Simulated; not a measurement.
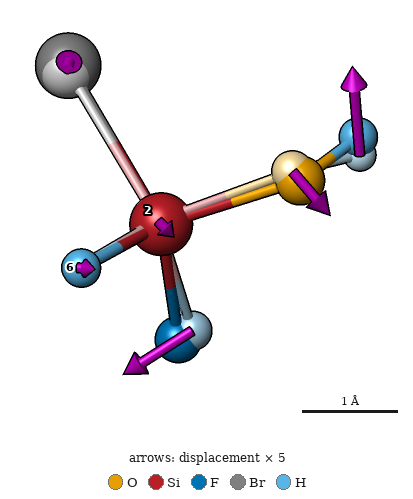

A relaxation of SiH$_{2}$OBrF (coarse preliminary run). The starting structure is drawn faded, the final one solid; purple arrows show the displacements, magnified 5 times. The two geometries are superimposed by the best rigid fit.

Style: ball-and-stick. Shown at a tilt.

Level of theory: RKS PBE-D4/def2-SVP. Set-up: force threshold 0.03 eV/Å; at most 250 steps.

What happened in the run?

The optimiser took 8 steps. An H atom moves most after the best rigid fit: 0.21 Å. By element the largest moves are H 0.21 Å, F 0.18 Å, O 0.13 Å, Br 0.08 Å, Si 0.05 Å. Some distances before and after: Br–Si 2.129 → 2.229 Å, H–O 1.020 → 0.974 Å, F–Si 1.604 → 1.630 Å, O–Si 1.632 → 1.654 Å. Bond angles that change, for instance: O–Si–F 106.3° → 110.9°, Si–O–H 113.1° → 117.0°, F–Si–H 112.2° → 109.4°. Among other motions, groups turn about O–Si by about 20°.

Time and hardware: the run behind this (6 atoms in its input) took 8.5 s on 4 threads (processor not recorded). The program was a development build.
